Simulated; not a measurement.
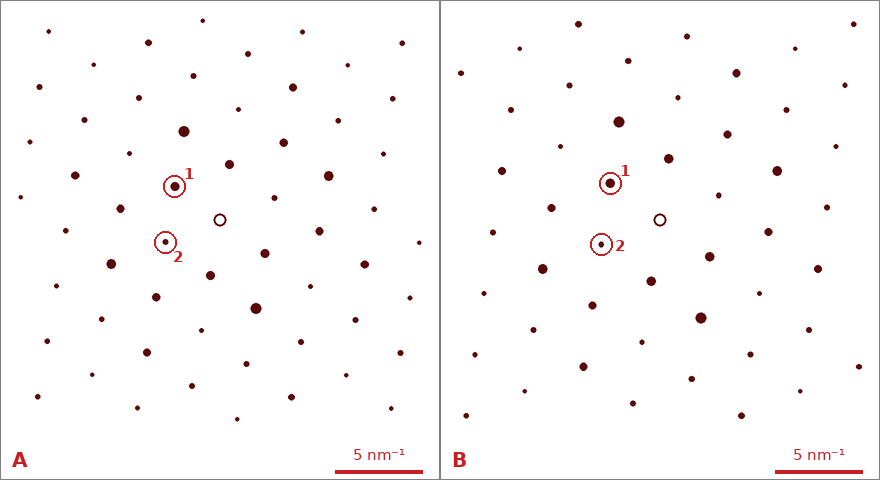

Kinematic electron diffraction patterns (120 kV, B = 0.5 Å², same scale) along [010] of the run's own cell, for the start and the end of one relaxation of LiReS2 with DFT PBE, scalar-relativistic, plane waves, PAW. k mesh 18×18×18. The start is a generated model structure, and the relaxation ends in the nearest stationary point of its symmetry, not necessarily the ground state. Spot 1 is 0 0 -1 and spot 2 is -1 0 -1 in both.

Start structure:

```
Li Re S
1.0
     1.80728    1.04343    5.70252
    -1.80728    1.04343    5.70252
     0.00000   -2.08686    5.70252
Li Re S
1 1 2
Direct
  0.00000 0.00000 0.00000
  0.50000 0.50000 0.50000
  0.23883 0.23883 0.23883
  0.76117 0.76117 0.76117
```

Which pattern belongs to the start structure, and which to the relaxed one?

A is the start: its cell gives d(1) = 3.079 Å, d(2) = 2.940 Å and an angle of 58.4°. B is the relaxed structure, with d(1) = 2.795 Å (-9.2 %), d(2) = 2.717 Å (-7.6 %) and 59.0°.

Summarise the relaxation behind the change.

The volume changed by -4.7 % to 15.37 Å³ an atom; with the mean shift removed, the atoms moved by up to 0.12 Å relative to the cell; the space group stayed R-3m (No. 166); the free energy fell by 49 meV an atom. Relaxed cell: a = 6.946 Å, b = 6.946 Å, c = 6.946 Å, α = 27.14°, β = 27.14°, γ = 27.14°.

The PBE cell relaxation behind this (4 atoms in its input) took 7.7 min on one thread of Arm Neoverse V2, with a peak memory of 0.82 GiB. The command was `dft run input.yaml --threads 1 --pin off --max-ram 2560MiB --backend cpu --events-out ev --progress --plain --runs-dir out`. The host was shared, so the time is rough. The program was a development build.
